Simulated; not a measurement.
# States layer by layer in S/Co(0001)

The density of states of S/Co(0001), projected onto the atoms of each layer (PBE, 6 × 6 k-points in the plane). Symbols along the top name the layers, the dashed line is the Fermi level. The brightest or darkest 1 % of values share one colour.

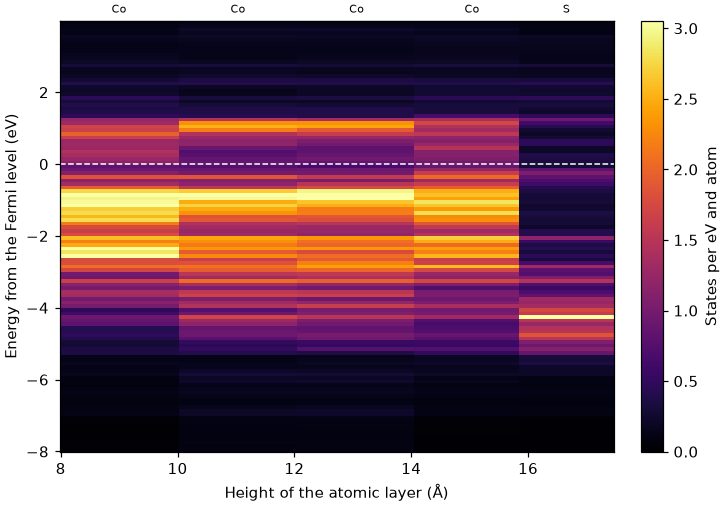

The filled S states in this window gather around −4.4 eV: 47 % of them lie within 0.75 eV of it. Within 1 eV of the Fermi level the Co layer at 9.0 Å has the most states, 1.65 per eV and atom, and the S layer at 16.7 Å (one atom a cell, where full layers have four) the fewest, 0.44. There is one S atom to 21.8 Å² of surface. S sits on the upper face alone, in fcc hollows; whether it would rather sit elsewhere isn't told here. The lower face is bare.

Unless a measurement is named, the values are calculated.

Run time: 6.6 min on 4 threads of Arm Neoverse V1, shared host (relaxation of atoms and DOS, PBE, spin-polarised, Co16S, 17 atoms, k-mesh 6×6×1, cutoff 420 eV).
